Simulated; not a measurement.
## 1T-TaS2 monolayer in a perpendicular field

What dipole does a perpendicular field induce in the 1T-TaS2 monolayer? A positive field points along +c.

Method: plane-wave DFT, PBE-D3(BJ), built-in PAW (set soft_1); PAW set soft_1.

## Step 1: Set-up

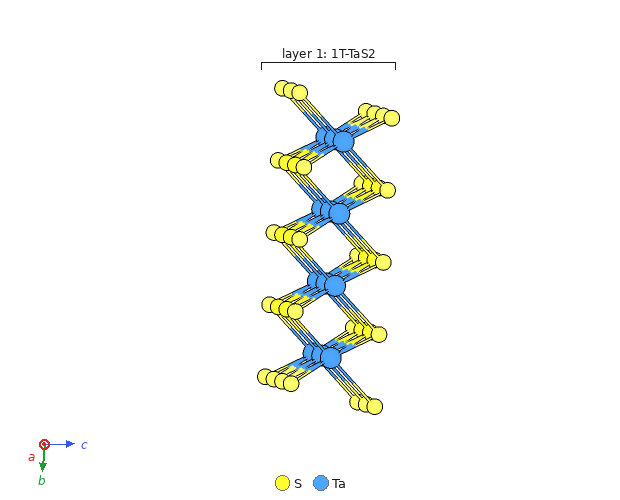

Start, viewed from the side, with the c axis across the page; sulfur yellow, tantalum blue. 2×3×1 cells are drawn. Some periodic images of atoms are drawn too.

The cell holds 3 atoms: 2 S and 1 Ta. Cell: a = 3.340 Å, b = 3.340 Å, c = 37.988 Å, α = 90.0°, β = 90.0°, γ = 120.0°. Vacuum lies along c.

## Step 2: Relaxation

The starting cell is a guess, so the in-plane lattice and the atoms are relaxed first, with the slab cut off from its images along the normal.

input.yaml reads:

```yaml
crystal:
  lattice:
    - [3.34, 0.0, 0.0]
    - [-1.67, 2.8925248486, 0.0]
    - [0.0, 0.0, 37.9879602423]
  atoms:
    - { symbol: S, position: [0.6666666667, 0.3333333333, 0.4540912408] }
    - { symbol: Ta, position: [0.0, 0.0, 0.5], spin: 1.0 }
    - { symbol: S, position: [0.3333333333, 0.6666666667, 0.5459087592] }
  periodic: [true, true, false]
magnetization:
  spin_polarized: true
kpoints:
  mp_grid: { grid: [12, 12, 1] }
hamiltonian:
  xc: pbe
  dispersion: d3bj
  pseudopotentials: { kind: paw, paw: { folder: soft_1 } }
scf:
  occupations: { method: fermi_dirac, width: 0.05 }
  convergence: { dr2_threshold: 1.0e-09 }
relax:
  f_tol: 0.004
  max_steps: 90
  cell: {}
output:
  write_potential: true
  write_density: true
  volumetric_format: npy
```

On the command line:

```console
$ dft run input.yaml --threads 2 --pin off --max-ram 3072MiB --backend cpu --events-out ev --progress --plain --runs-dir out
```

Numbers of over 12 decimals in the logs are rounded to 6 here.

The log of the run:

```text
Warning: relax.cell: scf.convergence.dr2_threshold = 1e-9 eV is looser than the 1.64903054702e-10 eV advised for a relaxation that steers and ends on the stress (1e-10 eV for each atom of the cell: 3, times the square of relax.cell.stress_2d_tol = 0.05 N/m over 13.5 Å (the atoms' height at the walk's start and 5 Å past either face), 3.707e-2 GPa, over a crystal's default 0.05). What an SCF threshold leaves in a stress goes as its square root, and in the free energy as the threshold itself, and one threshold admits the most on a small cell: [figures from the program's tests cut] Set scf.convergence.dr2_threshold to 1.64903054702e-10 eV or tighter. [rest of the remark cut]
Engine: dft, aarch64-unknown-linux-gnu
Pseudopotentials: kind: paw
Pseudopotential: S, paw, valence charge 6, recommended cutoff 420 eV (normal), soft_1/S.paw
Pseudopotential: Ta, paw, valence charge 13, recommended cutoff 420 eV (normal), soft_1/Ta.paw
Functional definition: PBE
  parameter kappa = 0.804
  parameter beta = 0.066725
  exchange = pbe_x(kappa = kappa, mu = beta*pi^2/3)
  correlation = pbe_c(beta = beta)
Crystal: 3 atoms, lattice volume = 367.003 Å³
Basis set: ecut = 420 eV, 7291 PW (Γ), exchange–correlation on 48×48×512 points (8 copies of the dense FFT grid, shifted against one another)
Bands: 17, of which v1, the nominal top of the filled ones, is band 13 counted from 1 (12 counted from 0)
Symmetry: 12 space group operations
Space group: P-3m1 (ITA 164), of the structure as read, at distance tolerance 7.2e-5 Å
Magnetic group: BNS 164.85 (UNI 1315), of the structure as read, at distance tolerance 7.2e-5 Å
k-points: 19 of 144
Non-local potential: S, projectors of the file, l = 0: 2, l = 1: 2, l = 2: 1
Non-local potential: Ta, projectors of the file, l = 0: 3, l = 1: 2, l = 2: 2, l = 3: 1
PAW form: soft (Blöchl's): semilocal exchange-correlation on the pseudo side does not see the compensation charge
PAW one-centre angular grid: S, 110 points (default); XC on 64 Gauss nodes
PAW one-centre angular grid: Ta, 590 points (default); XC on 64 Gauss nodes
Initial density: superposition of atomic densities (neutral atoms: chi_scale 0, normalization atom)
Starting moments: Σ|m| = 1 μB on 1 of 3 sites
Initial wavefunctions: pseudopotential atomic-orbital guess
Functional: x = pbe(κ = 0.804, μ = 0.219515), c = pbe(β = 0.066725)
SCF iter   1: F=—  HF=-11741.179023 eV  |F-HF|=—  |Δ(HF+E_count)|=         —  Δρ=1.13e-2 (↑1.13e-2 ↓8.62e-3)  dr2=2.10e0  dr2_m=4.36e-2  M=0.451 μB ∫|m|=0.602 μB  β_m=0.30  ethr=3.10e-3  ⟨swp⟩=18.2  Hψ=6849  notcnv=0
Mixer restart at iter 1: flushing history
preconditioner: auto → Resta (q_TF=auto, 1.744 Å⁻¹)  ε∞=1.9  [insulator: Δε(μ)=0.119 eV  Ē_g=8.434 eV  σ=0.050 eV  W_gap=0.51  n_scr=20 (ndim 8)  ℏωp=8.0 eV  f_vac=0.797  D(μ)=1.14/eV (n_scr^D=8)  ε∞_Penn≈1.9  vacuum switching on, ρ_ref=5.2e-3 e/Å³]
spin=Collinear: Resta preconditioning applied to the charge; magnetization (m = ρ↑ − ρ↓) channel mixes plain (no charge-response kernel on spin).
SCF iter   2: F=—  HF=-11740.801289 eV  |F-HF|=—  |Δ(HF+E_count)|=   3.78e-1  Δρ=6.04e-3 (↑6.04e-3 ↓5.10e-3)  dr2=4.27e-1  dr2_m=2.48e-2  M=0.389 μB ∫|m|=0.557 μB  β_m=0.38  ethr=3.10e-3  ⟨swp⟩=4.7  Hψ=1805  notcnv=0  defer=1
SCF iter   3: F=—  HF=-11740.721960 eV  |F-HF|=—  |Δ(HF+E_count)|=   7.93e-2  Δρ=3.39e-3 (↑3.39e-3 ↓2.58e-3)  dr2=7.09e-2  dr2_m=1.08e-2  M=0.336 μB ∫|m|=0.485 μB  β_m=0.45  ethr=1.71e-3  ⟨swp⟩=3.7  Hψ=1454  notcnv=0  defer=1
SCF iter   4: F=—  HF=-11740.764758 eV  |F-HF|=—  |Δ(HF+E_count)|=         —  Δρ=2.35e-3 (↑1.99e-3 ↓2.35e-3)  dr2=1.07e-2  dr2_m=1.27e-2  M=0.163 μB ∫|m|=0.251 μB  β_m=0.45  ethr=2.84e-4  ⟨swp⟩=3.6  Hψ=1646  notcnv=0  defer=1
SCF iter   5: F=—  HF=-11740.766105 eV  |F-HF|=—  |Δ(HF+E_count)|=   1.35e-3  Δρ=1.37e-3 (↑1.29e-3 ↓1.37e-3)  dr2=1.76e-3  dr2_m=5.40e-3  M=0.135 μB ∫|m|=0.201 μB  β_m=0.73  ethr=4.27e-5  ⟨swp⟩=2.9  Hψ=1270  notcnv=0  defer=1
SCF iter   6: F=—  HF=-11740.768171 eV  |F-HF|=—  |Δ(HF+E_count)|=   2.07e-3  Δρ=3.97e-4 (↑3.59e-4 ↓3.97e-4)  dr2=2.16e-4  dr2_m=4.50e-4  M=0.068 μB ∫|m|=0.095 μB  β_m=0.86  ethr=7.06e-6  ⟨swp⟩=3.3  Hψ=1690  notcnv=0  defer=1
SCF iter   7: F=—  HF=-11740.768869 eV  |F-HF|=—  |Δ(HF+E_count)|=   6.99e-4  Δρ=1.45e-4 (↑1.45e-4 ↓1.11e-4)  dr2=3.95e-5  dr2_m=4.95e-5  M=0.024 μB ∫|m|=0.031 μB  β_m=0.93  ethr=8.62e-7  ⟨swp⟩=4.3  Hψ=1739  notcnv=0  defer=1
SCF iter   8: F=—  HF=-11740.768945 eV  |F-HF|=—  |Δ(HF+E_count)|=   7.57e-5  Δρ=3.35e-5 (↑3.05e-5 ↓3.35e-5)  dr2=7.61e-7  dr2_m=3.28e-6  M=0.005 μB ∫|m|=0.006 μB  β_m=0.96  ethr=1.58e-7  ⟨swp⟩=3.6  Hψ=1566  notcnv=0  defer=1
SCF iter   9: F=—  HF=-11740.768952 eV  |F-HF|=—  |Δ(HF+E_count)|=   6.96e-6  Δρ=6.23e-6 (↑6.23e-6 ↓4.72e-6)  dr2=5.79e-8  dr2_m=8.44e-8  M=-0.000 μB ∫|m|=0.001 μB  β_m=0.98  ethr=3.04e-9  ⟨swp⟩=5.3  Hψ=2036  notcnv=0  defer=1
SCF iter  10: F=—  HF=-11740.768952 eV  |F-HF|=—  |Δ(HF+E_count)|=   1.14e-7  Δρ=9.17e-7 (↑9.17e-7 ↓7.72e-7)  dr2=5.55e-9  dr2_m=1.49e-9  M=0.000 μB ∫|m|=0.000 μB  β_m=0.98  ethr=2.32e-10  ⟨swp⟩=3.4  Hψ=1602  notcnv=0  defer=1
SCF iter  11: F=—  HF=-11740.768952 eV  |F-HF|=—  |Δ(HF+E_count)|=   3.24e-9  Δρ=1.90e-7 (↑1.90e-7 ↓9.71e-8)  dr2=8.06e-10  dr2_m=1.75e-11  M=0.000 μB ∫|m|=0.000 μB  β_m=0.91  ethr=2.22e-11  ⟨swp⟩=3.6  Hψ=1521  notcnv=0  defer=1
SCF iter  12: F=-11740.768952 eV  HF=-11740.768952 eV  |F-HF|=9.09e-11  |Δ(HF+E_count)|=  3.71e-10  Δρ=4.36e-8 (↑4.36e-8 ↓4.25e-8)  dr2=7.32e-11  dr2_m=1.06e-12  M=0.000 μB ∫|m|=0.000 μB  ethr=3.22e-12  ⟨swp⟩=9.3  Hψ=5108  notcnv=0
WARN: the starting moments were not kept: the SCF closed with an absolute magnetisation of 4.7e-6 μB, where they sum to 1 μB in size (1 site). That is at most 0.1 of that sum. Measured as dr2_m measures the in/out step, that magnetisation stands 2.9e-12 eV from none, at or under the dr2_threshold of 1.0e-9 eV: it is no larger than a step whose dr2_m would equal this threshold. The system may hold no moment; this SCF  [...]
SCF 1 converged in 12 iterations: F = -11740.768952 eV  dr2 = 7.32e-11
  greatest PAW one-centre occupation: 0.999 electrons in one spin orbital (limit 2), on the Ta atom at site 1 (counted from 0), in its partial waves of l = 0
relax step   1: F+E_penalty+E_count = -11740.76895206 eV  Δ(F+E_penalty+E_count) = +0.000e0 eV  max|allowed force component| = 2.588e0 eV/Å  Δτ_max = 0.0000 Å  P = -5.346 N/m  Ω = 367.003 Å³  fix = [c, alpha, beta]  reactions: c -0.000 N/m  (12 SCF iters, accepted)
Crystal: 3 atoms, lattice volume = 364.822 Å³
[...]
SCF iter   6: F=—  HF=-11741.333099 eV  |F-HF|=—  |Δ(HF+E_count)|=   3.24e-8  Δρ=1.57e-6 (↑1.23e-6 ↓1.57e-6)  dr2=1.10e-8  dr2_m=5.06e-9  M=-0.000 μB ∫|m|=0.000 μB  β_m=0.84  ethr=2.84e-10  ⟨swp⟩=3.4  Hψ=1473  notcnv=0
SCF iter   7: F=—  HF=-11741.333099 eV  |F-HF|=—  |Δ(HF+E_count)|=   6.64e-8  Δρ=4.27e-7 (↑4.27e-7 ↓3.46e-7)  dr2=1.21e-9  dr2_m=3.75e-10  M=-0.000 μB ∫|m|=0.000 μB  β_m=0.78  ethr=4.41e-11  ⟨swp⟩=3.5  Hψ=1517  notcnv=0
SCF iter   8: F=-11741.333099 eV  HF=-11741.333099 eV  |F-HF|=2.81e-9  |Δ(HF+E_count)|=   4.79e-9  Δρ=1.34e-7 (↑1.24e-7 ↓1.34e-7)  dr2=2.75e-10  dr2_m=1.83e-11  M=-0.000 μB ∫|m|=0.000 μB  ethr=4.00e-12  ⟨swp⟩=9.1  Hψ=5260  notcnv=0
the starting moments were not kept: the SCF closed with an absolute magnetisation of 1.5e-5 μB, where they sum to 1 μB in size (1 site). That is at most 0.1 of that sum. Measured as dr2_m measures the in/out step, that magnetisation stands 2.7e-11 eV from none, at or under the dr2_threshold of 1.0e-9 eV: it is no larger than a step whose dr2_m would equal this threshold.
SCF 3 converged in 8 iterations: F = -11741.333099 eV  dr2 = 2.75e-10
relax step   3: F+E_penalty+E_count = -11741.33309946 eV  Δ(F+E_penalty+E_count) = -1.615e-3 eV  max|allowed force component| = 1.362e-2 eV/Å  Δτ_max = 0.0043 Å  P = +0.020 N/m  Ω = 367.983 Å³  energy of the carried Pulay correction = -2.117e-5 eV  fix = [c, alpha, beta]  reactions: c +0.000 N/m  (8 SCF iters, accepted)
[...]
relax step   4: F+E_penalty+E_count = -11741.33311715 eV  Δ(F+E_penalty+E_count) = -1.770e-5 eV  max|allowed force component| = 3.053e-3 eV/Å  Δτ_max = 0.0017 Å  P = +0.006 N/m  Ω = 368.302 Å³  energy of the carried Pulay correction = -2.806e-5 eV  fix = [c, alpha, beta]  reactions: c +0.000 N/m  (6 SCF iters, accepted)
Initial wavefunctions: pseudopotential atomic-orbital guess (no wavefunctions were taken with the density)
iter 1 solved again at ethr=4.22e-7 eV; its pass at ethr=3.10e-3 eV (dr2=1.05e-4 eV) is discarded
SCF iter   1: F=—  HF=-11741.333040 eV  |F-HF|=—  |Δ(HF+E_count)|=         —  Δρ=4.30e-6 (↑4.30e-6 ↓4.30e-6)  dr2=1.75e-8  dr2_m=1.02e-11  M=-0.000 μB ∫|m|=0.000 μB  β_m=0.65  ethr=4.22e-7  ⟨swp⟩=6.4  Hψ=10109  notcnv=0
eigensolver tolerance schedule: the retry pair's looser diagonalisation over-reported the residual by 6021.28 of it (diagonalisation noise at 4.53 of the residual, at the tolerance the schedule requests for it); recorded, not acted on — ethr = c·dr2/N_el stays at c = 1.0e-1
spin=Collinear: LDOS preconditioning applied to the charge; magnetization (m = ρ↑ − ρ↓) channel mixes plain (no charge-response kernel on spin).
SCF iter   2: F=—  HF=-11741.333129 eV  |F-HF|=—  |Δ(HF+E_count)|=   8.97e-5  Δρ=1.53e-6 (↑1.53e-6 ↓1.53e-6)  dr2=9.66e-9  dr2_m=3.64e-12  M=-0.000 μB ∫|m|=0.000 μB  β_m=0.44  ethr=7.00e-11  ⟨swp⟩=6.1  Hψ=2600  notcnv=0
SCF iter   3: F=—  HF=-11741.333136 eV  |F-HF|=—  |Δ(HF+E_count)|=   6.24e-6  Δρ=1.24e-6 (↑1.24e-6 ↓1.24e-6)  dr2=1.81e-9  dr2_m=3.11e-12  M=-0.000 μB ∫|m|=0.000 μB  β_m=0.72  ethr=3.86e-11  ⟨swp⟩=2.5  Hψ=964  notcnv=0
SCF iter   4: F=-11741.333157 eV  HF=-11741.333156 eV  |F-HF|=3.83e-7  |Δ(HF+E_count)|=   2.09e-5  Δρ=1.38e-7 (↑1.38e-7 ↓1.31e-7)  dr2=2.97e-10  dr2_m=3.02e-13  M=-0.000 μB ∫|m|=0.000 μB  ethr=4.00e-12  ⟨swp⟩=14.8  Hψ=6716  notcnv=0
the starting moments were not kept: the SCF closed with an absolute magnetisation of 2.1e-6 μB, where they sum to 1 μB in size (1 site). That is at most 0.1 of that sum. Measured as dr2_m measures the in/out step, that magnetisation stands 5.4e-13 eV from none, at or under the dr2_threshold of 1.0e-9 eV: it is no larger than a step whose dr2_m would equal this threshold.
SCF 5 converged in 4 iterations: F = -11741.333157 eV  dr2 = 2.97e-10
relax step   5: F+E_penalty+E_count = -11741.33315684 eV  Δ(F+E_penalty+E_count) = -3.969e-5 eV  max|allowed force component| = 3.034e-3 eV/Å  Δτ_max = 0.0000 Å  P = +0.010 N/m  Ω = 368.302 Å³  fix = [c, alpha, beta]  reactions: c +0.000 N/m  stress off target by 9.77e-3 N/m on what of the cell is left free  SCF on the basis re-selected at this cell (its energy is not comparable with the rows above)  (4 SCF iters)
basis re-selected at this cell: Δ(F+E_penalty+E_count) = -3.969e-5 eV, ΔP = +0.004 N/m vs the last step (what re-selecting the basis moved, of the pressure what is left beyond the Pulay correction that the steps carried, after the strain that the cell walked since its last selection, with what the two solves' SCF thresholds leave and, on support functions, any second-order correction that the steps lacked; it is no m [...]
WARN: The output density's exchange-correlation potential varies sharply where the density is thin. Do not read a vacuum level from v_tot or v_xc, or from such a field of the output density. On a cell that repeats whose density bears no net charge and no dipole along the vacuum's axis use v_es (v_loc + v_h of the components); under efield.dipole_correction with no amplitude use v_es + v_field, which holds any externa [...]
SCF converged after 4 iterations
Magnetization: -0.0000 μB (12.5000 up, 12.5000 down)
Absolute magnetization: 0.0000 μB (∫|ρ↑−ρ↓|, with the PAW one-centre terms)
Spin contamination: 0.0000 ħ² per cell (⟨S²⟩ above its minimum at these occupations)
Per-site moments (μB) at R_I (Å): [(8.844039821231792e-8, 1.019041), (-9.059041562828171e-7, 1.019041), (8.84403981848342e-8, 1.019041)]
Free energy (F): -11741.333157 eV
Harris-Foulkes:  -11741.333156 eV  (|F-HF|=3.83e-7)
Internal energy: -11741.319839 eV  (E = F + TS)
E sigma→0 (E₀):  -11741.326498 eV
Entropy (-TS):   -0.013318 eV (-4.439 meV/atom)
Fermi energy:    -5.025365 eV
--- Per-component energies (eV) ---
  E_band       = -576.895031
  E_kinetic    = 603.336168
  E_local      = -48381.297966  (includes V_loc(G=0)·N_el)
  E_nonlocal   = 58.389956
  E_hartree    = 23831.989392
  E_xc         = -498.819102
  E_vxc        = -398.711736  (∫ρ·V_xc dr)
  E_paw        = -9521.862207  (= ΣΔE_a)
  E_vpaw       = -122.591493  (= ΣTr[D̂ρ^β])
  E_aug_tail   = 0.000096  (compensation charges beyond the density's cutoff)
  E_ewald      = 22167.798432
  E_disp       = -0.854609  (pairwise vdW)
  E_smearing   = -0.013318  (= −TS)
  E_closure    = -0.000000  (closes the sum)
  Σ components = -11741.333157   (vs F -11741.333157, Δ=0.00e0)
--- Forces (eV/Å), atoms counted from 1 ---
  atom   1  S      0.00000000    -0.00000000    -0.00303440
  atom   2  Ta     0.00000000    -0.00000000     0.00000000
  atom   3  S      0.00000000     0.00000000     0.00303440
  max |Σ_I F_I| component: 1.16e-18 eV/Å
--- 2D stress c σ (N/m, compression-positive) ---
        0.009772      -0.000000      -0.000000
        0.000000       0.009772       0.000000
       -0.000000       0.000000       0.000000
  P = ½ c Tr σ = 0.0098 N/m
--- Band table (eV; the first three rows and the last of 38) ---
  k-point 0 ↑: bands = [... 9 lower, -7.7287, -5.7625, -5.7625, -4.9002, -4.9002, -4.6947, -1.0428, -1.0428]
  k-point 1 ↑: bands = [... 9 lower, -7.4409, -6.5735, -6.1729, -4.8884, -4.4636, -4.3571, -1.3860, -1.0740]
  k-point 2 ↑: bands = [... 9 lower, -7.9067, -7.1271, -6.7029, -5.1587, -3.8718, -3.8589, -1.7361, -1.0740]
  k-point 18 ↓: bands = [... 9 lower, -8.6759, -8.6759, -8.5137, -3.5799, -3.4147, -3.4147, -0.6316, -0.6316]
  the weakly bound empty levels are not read free of the cell's end (no_gap_told)
--- Relaxed structure (4 steps of the walk, 4 accepted, 1 SCFs on fresh bases) ---
  F+E_penalty+E_count = -11741.33315684 eV   max|allowed force component| = 3.034e-3 eV/Å   (the final SCF, on the basis selected at the relaxed cell)
  cell:  # Å, volume = 368.3025 Å³
    - [3.345908, 0, 0]
    - [-1.672954, 2.897642, 0]
    - [0, 0, 37.9879602423]
  atoms:
    - { symbol: S, position: [0.666667, 0.333333, 0.459464] }
    - { symbol: Ta, position: [0, 0, 0.5] }
    - { symbol: S, position: [0.333333, 0.666667, 0.540536] }
```

Run time: 43 s. Hardware: 2 threads of Arm Neoverse V1, shared host; peak memory 0.67 GiB.

The steps of the relaxation:

| step | energy less that of the first step (eV) | largest force component (eV/Å) | volume (Å³) |
| --- | --- | --- | --- |
| 1 | 0.0000 | 2.5883 | 367.00 |
| 2 | -0.5625 | 0.0166 | 364.82 |
| 3 | -0.5641 | 0.0136 | 367.98 |
| 4 | -0.5642 | 0.0031 | 368.30 |
| 5* | -0.5642 | 0.0030 | 368.30 |

Relaxation steps marked * repeat the geometry before them on a plane-wave basis chosen anew for their cell, so energy and pressure can jump there.

Forces are held to the 12 operations that the run works with; a distortion that breaks them can't arise in this run.

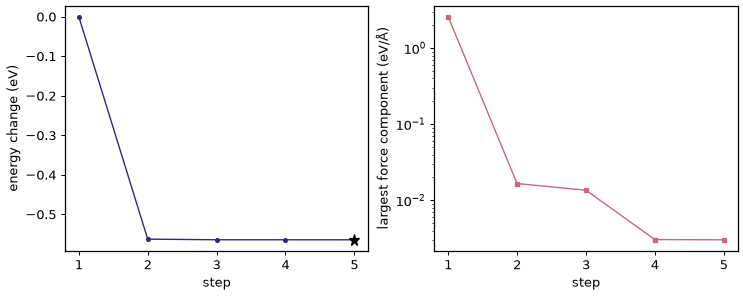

Energy and largest force along the relaxation. Stars mark steps on a basis chosen anew.

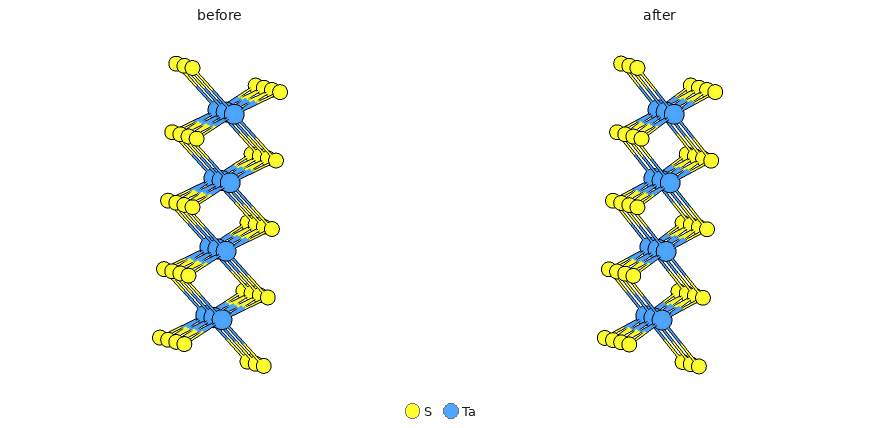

The structure before and after the relaxation, drawn at the same scale.

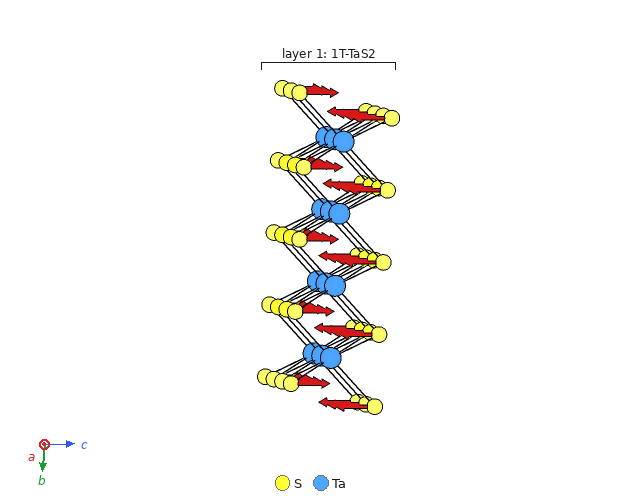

Displacements in the relaxation, exaggerated, measured against the changing cell; the longest in the cell stands for 0.20 Å. 2×3×1 cells are drawn. Some periodic images of atoms are drawn too.

| cell as run | before | after | change |
| --- | --- | --- | --- |
| a (Å) | 3.340 | 3.346 | +0.2 % |
| b (Å) | 3.340 | 3.346 | +0.2 % |

The atoms that moved most (Å, along periodic axes as changes of fractional coordinates times the final cell, across vacuum about the mean position):

| atom | dx | dy | dz | length |
| --- | --- | --- | --- | --- |
| S1 | 0.000 | 0.000 | 0.204 | 0.204 |
| S3 | 0.000 | 0.000 | -0.204 | 0.204 |

Final coordinates:

```xyz
3
Lattice="3.3459 0.0000 0.0000 -1.6730 2.8976 0.0000 0.0000 0.0000 37.9880" Properties=species:S:1:pos:R:3
S     1.6730    0.9659   17.4541
Ta    0.0000    0.0000   18.9940
S     0.0000    1.9318   20.5338
```

This step gave:

```
energy at zero smearing : -11741.3265 eV
```

The lattice constant a goes from 3.340 to 3.346 Å.

(Part 1 of 2 ends here.)

[Logs are printed without paths, hosts, clocks, repeated set-up lines and the standing remarks that a program may print on its own settings, such as how far it seeks lower states.]

[Hosts, paths, dates, database ids (printed as entryN), source tags and the programs' standing remarks are cut or masked in the printed files.]

[Maps of the electrostatic potential energy from the program leave out the sawtooth potential of an applied field or a dipole correction, so their vacuum need not be flat; planar profiles and work functions include it.]
